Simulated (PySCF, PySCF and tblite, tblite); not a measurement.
# CH15NOSi5: conformers and averaged spectra

Which conformers does CH15NOSi5 (`O[Si]([SiH3])([SiH3])N([SiH3])C[SiH3]`) populate, and what do their averaged NMR parameters look like?

Computed with tblite 0.8.0 (tight binding) and PySCF 2.14.0 (DFT, with response routines of our own); each step states its level. Atoms count from 0 throughout.

### Step 1. The molecule as given

23 atoms, charge 0, multiplicity 1; geometry from: MMFF94s geometry.

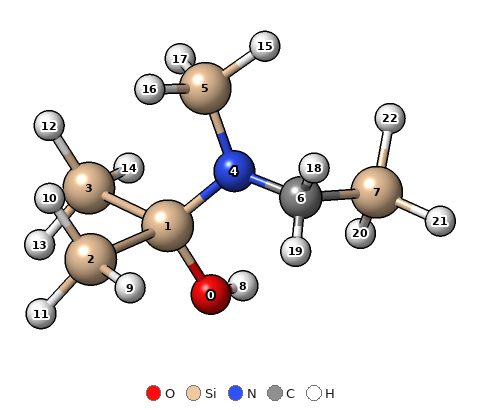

The starting geometry (oxygen red, silicon light orange, nitrogen blue, carbon grey, hydrogen white), atoms numbered.

### Step 2. GFN2-xTB relaxation, conformer 1

Job settings and geometry (Å):

```
{"job": {"xc": "GFN2-xTB", "basis": "xTB", "kind": "relax"}, "charge": 0, "multiplicity": 1}
O     -0.599200     0.451100    -1.984900
Si    -0.916000     0.217200    -0.369300
Si    -2.620700    -1.395500    -0.090800
Si    -1.961700     2.171400     0.480100
N      0.629500    -0.272800     0.245400
Si     0.679500    -0.194300     1.951000
C      1.594900    -1.087300    -0.547300
Si     3.050900    -0.079800    -1.206700
H      0.074200     1.114700    -2.194300
H     -2.183600    -2.710300    -0.618000
H     -2.945000    -1.540000     1.351500
H     -3.861600    -0.961500    -0.811400
H     -2.255400     1.981000     1.946100
H     -3.220200     2.429600    -0.250800
H     -1.040000     3.325800     0.314200
H      2.013100    -0.679400     2.388500
H     -0.371200    -1.062500     2.514900
H      0.514300     1.207000     2.380100
H      1.990200    -1.912500     0.069000
H      1.104300    -1.575200    -1.388200
H      2.539100     1.026900    -2.072300
H      3.946100    -0.947300    -2.013300
H      3.834000     0.520900    -0.083300
```

The run is started by

```console
$ OMP_NUM_THREADS=1 python ens_run.py task.json out
```

This one command runs the whole study; its stages follow in the order run.

Standard output:

```text
step      E/eV     max force
  0    -693.33073    1.372
  1    -693.42304    0.584
  2    -693.48306    0.582
  3    -693.51897    0.470
  4    -693.55934    0.550
  5    -693.58838    0.374
  6    -693.60700    0.293
  7    -693.62099    0.253
  8    -693.63748    0.333
  9    -693.65489    0.370
 10    -693.67139    0.327
 11    -693.68369    0.225
 12    -693.69371    0.228
 13    -693.70310    0.240
 14    -693.71165    0.211
 15    -693.71822    0.142
 16    -693.72312    0.163
 17    -693.72770    0.168
 18    -693.73261    0.158
 19    -693.73721    0.189
 20    -693.74090    0.176
 21    -693.74392    0.129
 22    -693.74696    0.131
 23    -693.75060    0.137
 24    -693.75495    0.162
 25    -693.75967    0.192
 26    -693.76439    0.166
 27    -693.76847    0.131
 28    -693.77127    0.132
 29    -693.77353    0.132
 30    -693.77606    0.146
 31    -693.77875    0.119
 32    -693.78119    0.095
 33    -693.78300    0.081
 34    -693.78452    0.095
 35    -693.78631    0.093
 36    -693.78848    0.128
 37    -693.79081    0.130
 38    -693.79296    0.113
 39    -693.79479    0.116
 40    -693.79652    0.099
 41    -693.79833    0.116
 42    -693.80013    0.102
 43    -693.80174    0.108
 44    -693.80298    0.083
 45    -693.80381    0.064
 46    -693.80452    0.059
 47    -693.80529    0.067
 48    -693.80614    0.070
 49    -693.80698    0.067
 50    -693.80768    0.060
 51    -693.80825    0.064
 52    -693.80876    0.062
 53    -693.80917    0.045
 54    -693.80948    0.039
 55    -693.80948    0.039
 56    -693.80959    0.034
 57    -693.80985    0.040
 58    -693.80996    0.044
 59    -693.81033    0.032
 60    -693.81056    0.031
 61    -693.81077    0.027
 62    -693.81091    0.039
 63    -693.81105    0.034
 64    -693.81119    0.024
 65    -693.81135    0.030
 66    -693.81152    0.032
 67    -693.81170    0.039
 68    -693.81184    0.030
 69    -693.81194    0.020
 70    -693.81204    0.025
 71    -693.81215    0.032
 72    -693.81229    0.035
 73    -693.81244    0.026
 74    -693.81257    0.021
 75    -693.81270    0.026
 76    -693.81287    0.028
 77    -693.81307    0.034
 78    -693.81325    0.033
 79    -693.81338    0.024
 80    -693.81349    0.024
 81    -693.81361    0.024
 82    -693.81377    0.031
 83    -693.81397    0.033
 84    -693.81417    0.028
 85    -693.81434    0.029
 86    -693.81449    0.032
 87    -693.81464    0.036
 88    -693.81481    0.031
 89    -693.81501    0.032
 90    -693.81524    0.034
 91    -693.81547    0.035
 92    -693.81568    0.039
 93    -693.81591    0.036
 94    -693.81622    0.047
 95    -693.81659    0.050
 96    -693.81690    0.034
 97    -693.81713    0.032
 98    -693.81738    0.033
 99    -693.81775    0.043
100    -693.81826    0.060
101    -693.81880    0.052
102    -693.81914    0.038
103    -693.81934    0.035
104    -693.81953    0.039
105    -693.81987    0.040
106    -693.82053    0.048
107    -693.82105    0.045
108    -693.82142    0.053
109    -693.82176    0.052
110    -693.82224    0.063
111    -693.82291    0.079
112    -693.82365    0.067
113    -693.82416    0.043
114    -693.82436    0.042
115    -693.82482    0.050
116    -693.82533    0.076
117    -693.82592    0.076
118    -693.82624    0.043
119    -693.82640    0.046
120    -693.82662    0.032
121    -693.82695    0.043
122    -693.82739    0.055
123    -693.82810    0.069
124    -693.82898    0.065
125    -693.83006    0.075
126    -693.83108    0.071
127    -693.83171    0.078
128    -693.83195    0.099
129    -693.83296    0.063
130    -693.83379    0.047
131    -693.83539    0.094
132    -693.83677    0.115
133    -693.83796    0.091
134    -693.83871    0.055
135    -693.83911    0.060
136    -693.83972    0.048
137    -693.84039    0.051
138    -693.84132    0.052
139    -693.84190    0.057
140    -693.84276    0.053
141    -693.84382    0.057
142    -693.84490    0.056
143    -693.84577    0.059
144    -693.84652    0.081
145    -693.84748    0.065
146    -693.84844    0.063
147    -693.84947    0.067
[... 27 lines left out ...]
175    -693.85477    0.021
176    -693.85489    0.027
177    -693.85509    0.036
178    -693.85527    0.041
179    -693.85546    0.044
180    -693.85559    0.030
181    -693.85568    0.019
182    -693.85577    0.020
183    -693.85589    0.029
184    -693.85600    0.032
185    -693.85607    0.021
186    -693.85613    0.017
187    -693.85618    0.016
188    -693.85624    0.015
189    -693.85632    0.016
190    -693.85640    0.020
191    -693.85646    0.017
192    -693.85652    0.014
193    -693.85658    0.013
194    -693.85662    0.010
195    -693.85664    0.008
196    -693.85667    0.010
197    -693.85670    0.012
198    -693.85672    0.014
199    -693.85675    0.013
200    -693.85678    0.011
201    -693.85681    0.014
202    -693.85684    0.012
203    -693.85686    0.011
204    -693.85688    0.009
205    -693.85690    0.009
206    -693.85693    0.012
207    -693.85696    0.012
208    -693.85700    0.016
209    -693.85704    0.015
210    -693.85708    0.016
211    -693.85714    0.016
212    -693.85721    0.018
213    -693.85728    0.021
214    -693.85735    0.017
215    -693.85741    0.016
216    -693.85745    0.017
217    -693.85749    0.015
218    -693.85754    0.016
219    -693.85763    0.021
220    -693.85771    0.022
221    -693.85780    0.016
222    -693.85785    0.017
223    -693.85788    0.016
224    -693.85793    0.017
225    -693.85801    0.024
226    -693.85810    0.023
227    -693.85819    0.022
228    -693.85825    0.017
229    -693.85830    0.016
230    -693.85834    0.024
231    -693.85840    0.022
232    -693.85850    0.024
233    -693.85859    0.028
234    -693.85874    0.028
235    -693.85890    0.028
236    -693.85902    0.024
237    -693.85913    0.022
238    -693.85926    0.027
239    -693.85944    0.033
240    -693.85966    0.045
241    -693.85989    0.054
242    -693.86012    0.047
243    -693.86038    0.036
244    -693.86081    0.039
245    -693.86107    0.032
246    -693.86132    0.027
247    -693.86141    0.028
248    -693.86151    0.033
249    -693.86162    0.025
250    -693.86176    0.025
251    -693.86183    0.025
252    -693.86193    0.023
253    -693.86203    0.028
254    -693.86215    0.026
255    -693.86225    0.023
256    -693.86232    0.025
257    -693.86238    0.019
258    -693.86245    0.016
259    -693.86253    0.017
260    -693.86261    0.017
261    -693.86267    0.018
262    -693.86273    0.021
263    -693.86280    0.022
264    -693.86291    0.019
265    -693.86304    0.024
266    -693.86315    0.020
267    -693.86321    0.016
268    -693.86326    0.019
269    -693.86331    0.019
270    -693.86340    0.023
271    -693.86350    0.019
272    -693.86357    0.015
273    -693.86360    0.014
274    -693.86363    0.013
275    -693.86367    0.015
276    -693.86371    0.012
277    -693.86374    0.013
278    -693.86376    0.011
279    -693.86380    0.014
280    -693.86383    0.015
281    -693.86387    0.016
282    -693.86390    0.015
283    -693.86392    0.014
284    -693.86395    0.013
285    -693.86397    0.011
286    -693.86399    0.015
287    -693.86402    0.016
288    -693.86405    0.015
289    -693.86407    0.016
290    -693.86410    0.014
291    -693.86413    0.016
292    -693.86416    0.019
293    -693.86421    0.024
294    -693.86429    0.031
295    -693.86440    0.035
296    -693.86450    0.029
297    -693.86458    0.021
298    -693.86464    0.018
299    -693.86470    0.022
300    -693.86477    0.026
301    -693.86482    0.024
302    -693.86487    0.017
303    -693.86491    0.016
304    -693.86496    0.020
305    -693.86500    0.014
306    -693.86503    0.011
307    -693.86504    0.011
308    -693.86506    0.009
309    -693.86508    0.014
310    -693.86511    0.015
311    -693.86514    0.016
312    -693.86516    0.010
313    -693.86517    0.009
314    -693.86519    0.010
315    -693.86520    0.011
316    -693.86522    0.015
317    -693.86525    0.015
318    -693.86527    0.011
319    -693.86529    0.010
320    -693.86531    0.009
321    -693.86533    0.011
322    -693.86535    0.014
323    -693.86538    0.016
324    -693.86540    0.013
325    -693.86542    0.012
326    -693.86545    0.016
327    -693.86549    0.013
328    -693.86551    0.011
329    -693.86553    0.008
330    -693.86555    0.010
331    -693.86557    0.015
332    -693.86559    0.014
333    -693.86561    0.009
334    -693.86562    0.008
335    -693.86562    0.007
336    -693.86563    0.011
337    -693.86564    0.010
338    -693.86565    0.008
339    -693.86566    0.007
340    -693.86567    0.010
341    -693.86569    0.012
342    -693.86570    0.009
343    -693.86571    0.008
344    -693.86572    0.010
345    -693.86573    0.013
346    -693.86574    0.012
347    -693.86576    0.009
348    -693.86577    0.008
349    -693.86578    0.010
350    -693.86578    0.008
351    -693.86579    0.006
352    -693.86580    0.006
353    -693.86581    0.007
354    -693.86581    0.007
355    -693.86582    0.006
356    -693.86582    0.005
357    -693.86583    0.004
```

Run time: 7.5 s. Hardware: 1 thread of Arm Neoverse N1, shared host.

Relaxing gained 0.535 eV and moved the atoms by 0.88 Å on average (rms).

**GFN2-xTB relaxation, conformer 2**

Job settings and geometry (Å):

```
{"job": {"xc": "GFN2-xTB", "basis": "xTB", "kind": "relax"}, "charge": 0, "multiplicity": 1}
O     -0.486700     2.171600    -0.197500
Si    -0.844500     0.565700     0.053200
Si    -3.087300     0.179500    -0.594300
Si    -0.977500     0.152100     2.381400
N      0.403300    -0.244000    -0.814900
Si     0.178300    -1.950100    -0.764800
C      1.709700     0.374300    -1.203600
Si     3.030700     0.465100     0.154700
H     -0.501800     2.460400    -1.122300
H     -3.471000    -1.232400    -0.320900
H     -4.005100     1.092000     0.149500
H     -3.220800     0.459500    -2.053200
H      0.348500     0.342000     3.036500
H     -1.397600    -1.266900     2.595500
H     -1.979500     1.057700     3.020600
H     -1.159100    -2.302400    -1.265700
H      0.372300    -2.399900     0.635900
H      1.217400    -2.561000    -1.627400
H      2.137500    -0.176400    -2.042200
H      1.552500     1.386600    -1.581300
H      2.557700     1.286400     1.304700
H      4.268900     1.065500    -0.392100
H      3.349100    -0.898400     0.658100
```

Standard output:

```text
step      E/eV     max force
  0    -693.32863    1.634
  1    -693.42767    0.508
  2    -693.48403    0.581
  3    -693.52594    0.552
  4    -693.56763    0.654
  5    -693.60179    0.465
  6    -693.62257    0.308
  7    -693.63776    0.297
  8    -693.65345    0.367
  9    -693.66928    0.380
 10    -693.68449    0.328
 11    -693.69649    0.283
 12    -693.70637    0.232
 13    -693.71537    0.225
 14    -693.72327    0.165
 15    -693.72922    0.148
 16    -693.73344    0.132
 17    -693.73739    0.159
 18    -693.74173    0.155
 19    -693.74570    0.155
 20    -693.74870    0.154
 21    -693.75108    0.112
 22    -693.75359    0.118
 23    -693.75668    0.126
 24    -693.76030    0.143
 25    -693.76420    0.168
 26    -693.76835    0.154
 27    -693.77244    0.156
 28    -693.77554    0.129
 29    -693.77774    0.116
 30    -693.77980    0.126
 31    -693.78207    0.112
 32    -693.78437    0.106
 33    -693.78624    0.097
 34    -693.78767    0.083
 35    -693.78921    0.095
 36    -693.79119    0.142
 37    -693.79352    0.152
 38    -693.79569    0.112
 39    -693.79730    0.094
 40    -693.79853    0.071
 41    -693.79982    0.089
 42    -693.80129    0.091
 43    -693.80273    0.091
 44    -693.80388    0.071
 45    -693.80464    0.053
 46    -693.80520    0.053
 47    -693.80580    0.060
 48    -693.80646    0.059
 49    -693.80709    0.063
 50    -693.80764    0.064
 51    -693.80815    0.064
 52    -693.80866    0.061
 53    -693.80917    0.048
 54    -693.80960    0.046
 55    -693.80996    0.038
 56    -693.80996    0.038
 57    -693.81009    0.029
 58    -693.81046    0.041
 59    -693.81063    0.046
 60    -693.81110    0.045
 61    -693.81137    0.034
 62    -693.81162    0.035
 63    -693.81185    0.055
 64    -693.81219    0.062
 65    -693.81255    0.046
 66    -693.81287    0.036
 67    -693.81312    0.030
 68    -693.81337    0.040
 69    -693.81369    0.048
 70    -693.81407    0.038
 71    -693.81446    0.050
 72    -693.81486    0.055
 73    -693.81530    0.066
 74    -693.81574    0.054
 75    -693.81617    0.054
 76    -693.81662    0.062
 77    -693.81715    0.055
 78    -693.81772    0.056
 79    -693.81823    0.047
 80    -693.81865    0.054
 81    -693.81911    0.058
 82    -693.81968    0.064
 83    -693.82028    0.056
 84    -693.82080    0.050
 85    -693.82128    0.059
 86    -693.82183    0.051
 87    -693.82253    0.069
 88    -693.82332    0.061
 89    -693.82401    0.057
 90    -693.82466    0.066
 91    -693.82536    0.066
 92    -693.82595    0.070
 93    -693.82631    0.072
 94    -693.82692    0.058
 95    -693.82758    0.057
 96    -693.82823    0.056
 97    -693.82910    0.064
 98    -693.82980    0.056
 99    -693.83039    0.053
100    -693.83103    0.055
101    -693.83195    0.065
102    -693.83291    0.075
103    -693.83339    0.057
104    -693.83392    0.070
105    -693.83428    0.046
106    -693.83478    0.035
107    -693.83530    0.054
108    -693.83594    0.073
109    -693.83643    0.061
110    -693.83678    0.042
111    -693.83712    0.035
112    -693.83747    0.058
113    -693.83787    0.077
114    -693.83838    0.083
115    -693.83890    0.065
116    -693.83932    0.038
117    -693.83956    0.027
118    -693.83969    0.021
119    -693.83979    0.020
120    -693.83993    0.031
121    -693.84009    0.038
122    -693.84026    0.031
123    -693.84038    0.023
124    -693.84049    0.024
125    -693.84064    0.032
126    -693.84089    0.044
127    -693.84122    0.047
128    -693.84153    0.040
129    -693.84173    0.036
130    -693.84191    0.034
131    -693.84215    0.040
132    -693.84250    0.052
133    -693.84289    0.051
134    -693.84325    0.037
135    -693.84351    0.032
136    -693.84373    0.035
137    -693.84389    0.027
138    -693.84402    0.016
139    -693.84411    0.018
140    -693.84419    0.020
141    -693.84429    0.022
142    -693.84439    0.020
143    -693.84447    0.019
144    -693.84454    0.020
145    -693.84459    0.018
146    -693.84463    0.011
147    -693.84465    0.009
[... 76 lines left out ...]
248    -693.84649    0.006
249    -693.84650    0.005
250    -693.84651    0.006
251    -693.84651    0.008
252    -693.84653    0.010
253    -693.84654    0.009
254    -693.84654    0.005
255    -693.84655    0.005
256    -693.84655    0.006
257    -693.84656    0.007
258    -693.84657    0.006
259    -693.84658    0.008
260    -693.84659    0.007
261    -693.84660    0.007
262    -693.84661    0.008
263    -693.84662    0.007
264    -693.84663    0.008
265    -693.84664    0.007
266    -693.84665    0.010
267    -693.84667    0.011
268    -693.84669    0.012
269    -693.84672    0.016
270    -693.84674    0.017
271    -693.84676    0.020
272    -693.84678    0.012
273    -693.84680    0.006
274    -693.84682    0.008
275    -693.84685    0.009
276    -693.84688    0.010
277    -693.84689    0.009
278    -693.84691    0.007
279    -693.84692    0.009
280    -693.84694    0.008
281    -693.84695    0.007
282    -693.84697    0.007
283    -693.84698    0.011
284    -693.84700    0.012
285    -693.84701    0.009
286    -693.84703    0.007
287    -693.84704    0.007
288    -693.84705    0.009
289    -693.84707    0.012
290    -693.84709    0.012
291    -693.84711    0.010
292    -693.84713    0.010
293    -693.84715    0.009
294    -693.84716    0.009
295    -693.84718    0.012
296    -693.84721    0.015
297    -693.84724    0.017
298    -693.84728    0.017
299    -693.84731    0.011
300    -693.84733    0.012
301    -693.84737    0.018
302    -693.84741    0.023
303    -693.84744    0.026
304    -693.84747    0.020
305    -693.84749    0.012
306    -693.84752    0.008
307    -693.84753    0.009
308    -693.84755    0.012
309    -693.84756    0.011
310    -693.84758    0.006
311    -693.84759    0.008
312    -693.84760    0.008
313    -693.84761    0.008
314    -693.84762    0.007
315    -693.84763    0.007
316    -693.84764    0.009
317    -693.84765    0.008
318    -693.84766    0.008
319    -693.84768    0.009
320    -693.84769    0.007
321    -693.84773    0.011
322    -693.84775    0.010
323    -693.84777    0.010
324    -693.84778    0.010
325    -693.84780    0.009
326    -693.84782    0.010
327    -693.84784    0.008
328    -693.84786    0.009
329    -693.84788    0.012
330    -693.84792    0.016
331    -693.84797    0.017
332    -693.84799    0.024
333    -693.84803    0.025
334    -693.84806    0.012
335    -693.84809    0.008
336    -693.84813    0.012
337    -693.84816    0.016
338    -693.84819    0.015
339    -693.84822    0.013
340    -693.84827    0.013
341    -693.84831    0.013
342    -693.84832    0.022
343    -693.84836    0.013
344    -693.84838    0.011
345    -693.84843    0.016
346    -693.84847    0.018
347    -693.84852    0.017
348    -693.84858    0.018
349    -693.84865    0.016
350    -693.84871    0.020
351    -693.84852    0.062
352    -693.84878    0.014
353    -693.84882    0.013
354    -693.84886    0.051
355    -693.84902    0.014
356    -693.84908    0.015
357    -693.84923    0.026
358    -693.84929    0.013
359    -693.84936    0.016
360    -693.84944    0.020
361    -693.84952    0.024
362    -693.84961    0.027
363    -693.84976    0.031
364    -693.84992    0.026
365    -693.84985    0.080
366    -693.85015    0.031
367    -693.85025    0.026
368    -693.85054    0.030
369    -693.85063    0.021
370    -693.85085    0.021
371    -693.85097    0.016
372    -693.85105    0.017
373    -693.85113    0.026
374    -693.85120    0.025
375    -693.85130    0.041
376    -693.85142    0.033
377    -693.85158    0.018
378    -693.85165    0.015
379    -693.85173    0.019
380    -693.85177    0.014
381    -693.85183    0.015
382    -693.85190    0.015
383    -693.85195    0.015
384    -693.85200    0.016
385    -693.85206    0.015
386    -693.85211    0.013
387    -693.85217    0.014
388    -693.85221    0.015
389    -693.85225    0.017
390    -693.85229    0.017
391    -693.85235    0.015
392    -693.85243    0.017
393    -693.85249    0.015
394    -693.85252    0.013
395    -693.85255    0.016
396    -693.85258    0.016
397    -693.85262    0.012
398    -693.85267    0.010
399    -693.85271    0.011
400    -693.85275    0.013
401    -693.85278    0.013
402    -693.85282    0.012
403    -693.85286    0.012
404    -693.85290    0.016
405    -693.85295    0.017
406    -693.85300    0.014
407    -693.85305    0.014
408    -693.85310    0.018
409    -693.85314    0.016
410    -693.85317    0.009
411    -693.85319    0.009
412    -693.85322    0.010
413    -693.85324    0.010
414    -693.85327    0.010
415    -693.85329    0.007
416    -693.85331    0.012
417    -693.85332    0.013
418    -693.85334    0.008
419    -693.85335    0.006
420    -693.85336    0.009
421    -693.85337    0.012
422    -693.85338    0.012
423    -693.85339    0.007
424    -693.85339    0.005
425    -693.85340    0.006
426    -693.85341    0.008
427    -693.85341    0.008
428    -693.85342    0.005
429    -693.85343    0.005
430    -693.85343    0.004
```

Wall time 8.7 s (1 thread of Arm Neoverse N1, shared host).

Relaxing gained 0.525 eV and moved the atoms by 0.71 Å on average (rms).

(Part 1 of 3 ends here.)
